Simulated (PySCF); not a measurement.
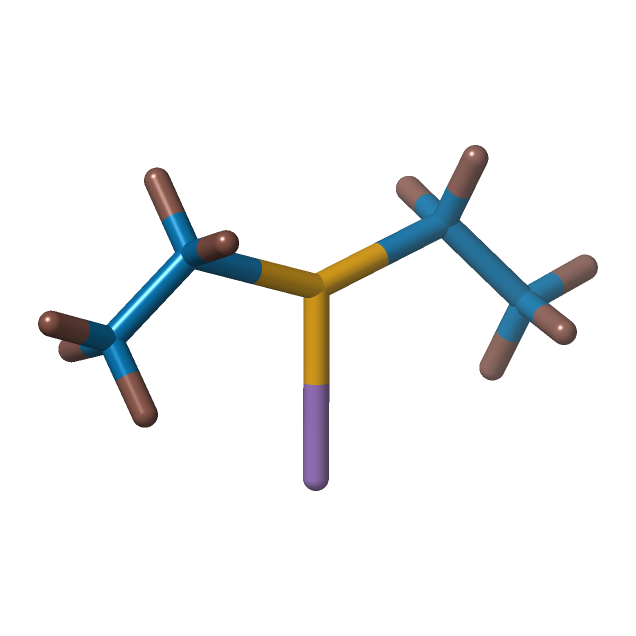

A stick model of a molecule. Every bond is drawn as one stick, whatever its order. Colours: indium orange, carbon blue, hydrogen brown, bromine purple.

Computed geometry: PBE0-D3(BJ)/def2-SVP optimisation. No frequency run is at hand to confirm it as a minimum.

Identify the structure.

It has 16 atoms: 4 carbon, 10 hydrogen, 1 bromine and 1 indium (C₄H₁₀BrIn). Its SMILES string is `C[CH2][In]([Br])[CH2]C`. Coordination: 1 In trigonal planar; 4 C tetrahedral.

Time and hardware: the PBE0-D3(BJ)/def2-SVP geometry optimisation behind this (16 atoms in its input) took 14 min on one thread of AMD EPYC, with a peak memory of 0.69 GiB. The host was shared with other jobs, which can slow a run.
